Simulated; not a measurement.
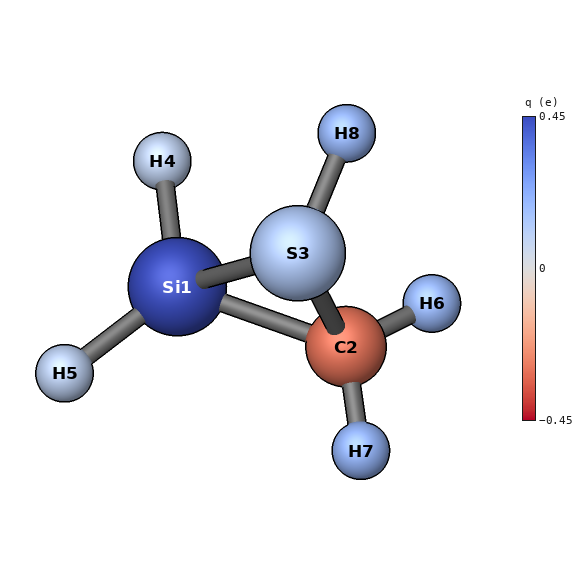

Atoms are coloured by their Mulliken charges. State: charge +1, singlet. The geometry was computed by an optimisation with PBE-D4/def2-SVP. No frequency run is at hand to confirm it as a minimum. Level of theory: RKS PBE-D4/def2-SVP.

Q: Which atom carries the highest charge (most positive or least negative)?

A: Si1 (0.44 e).

Q: And the lowest?

A: C2 (−0.30 e).

List the Mulliken charges.

```csv
atom,value (e)
Si1,0.44
C2,−0.30
S3,0.12
H4,0.08
H5,0.09
H6,0.18
H7,0.19
H8,0.18
```

Mulliken values depend strongly on the basis set and can even reverse the polarity of a bond.

Timing: the run behind this (8 atoms in its input) took 6.5 s (wall time) on 2 threads of Arm Neoverse V2. The host was shared, so the time is rough. The program was a development build.
